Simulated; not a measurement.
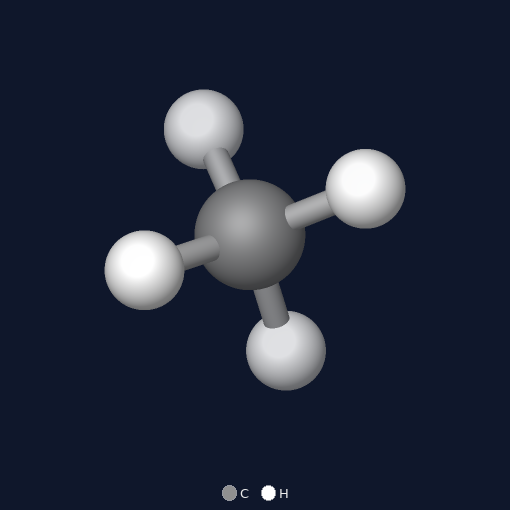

The picture shows a molecular structure as a ball-and-stick model.

Description:

Formula CH4. The point group is Td. Coordination: 1 C tetrahedral.

The parts below concern this one geometry. Atoms keep their numbers from picture to picture. The geometry was computed by an optimisation with PBE0-D4/def2-TZVP.

Shape

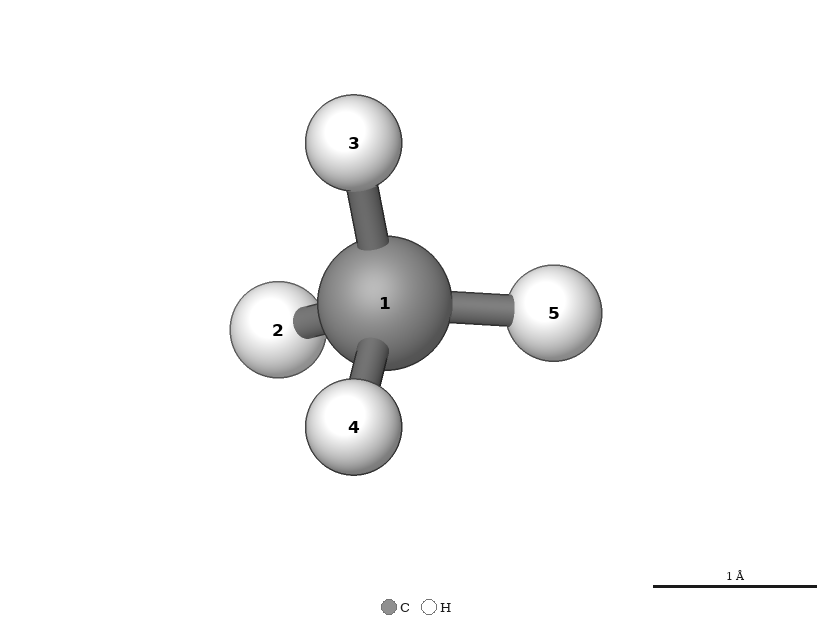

Give the bond lengths.

```json
{"bond": "C1–H2", "length (Å)": "1.090"}
{"bond": "C1–H3", "length (Å)": "1.090"}
{"bond": "C1–H4", "length (Å)": "1.090"}
{"bond": "C1–H5", "length (Å)": "1.090"}
```

Vibrations

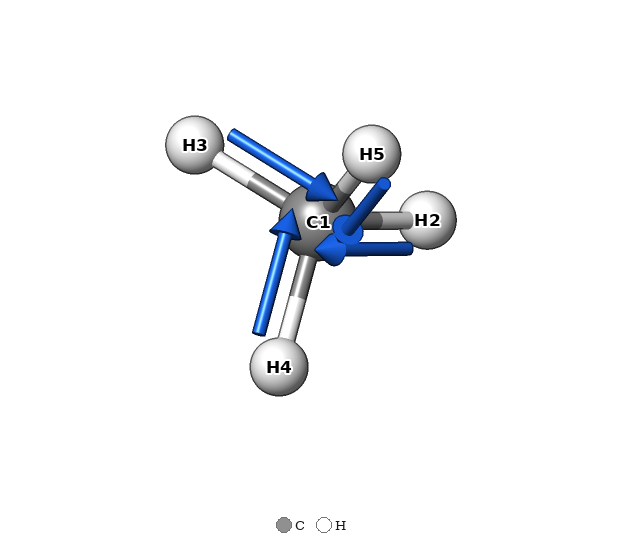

The arrows show one normal mode. Harmonic vibrations computed with RKS PBE0-D4/def2-TZVP at a stationary point of the same level.

Question: Describe the motion.

Answer: Mostly in-phase stretching of 4 C–H bonds.

Question: At what wavenumber does it lie?

Answer: 3047 cm⁻¹; it is mode 6 of 9 counted from the lowest.

Electronic properties

Properties computed with RHF-CCSD(T), frozen core/def2-TZVPP.

Question: Estimate the T1 diagnostic.

Answer: 0.007.

Charges

The questions are on Mulliken charges. Properties computed with RKS PBE0-D4/def2-TZVP.

List the Mulliken charges.

```json
{"atom": "C1", "value (e)": "−0.53"}
{"atom": "H2", "value (e)": "0.13"}
{"atom": "H3", "value (e)": "0.13"}
{"atom": "H4", "value (e)": "0.13"}
{"atom": "H5", "value (e)": "0.13"}
```

Mulliken values depend strongly on the basis set and can even reverse the polarity of a bond.

Wall time of the runs with 5 atoms in the input: CCSD(T)/def2-TZVPP, 1.3 s; PBE0-D4/def2-TZVP relaxation, 1.7 s; PBE0-D4/def2-TZVP vibrational analysis, 6.5 s. They ran on 8 threads of Intel Xeon at 2.5 GHz. Launch command: `dft run in.yaml --threads 8 --pin off --events-out ev --progress --plain --max-ram 19148MiB`. The times give a sense of scale, and aren't a controlled comparison. The hosts were shared with other jobs. The program was a development build.
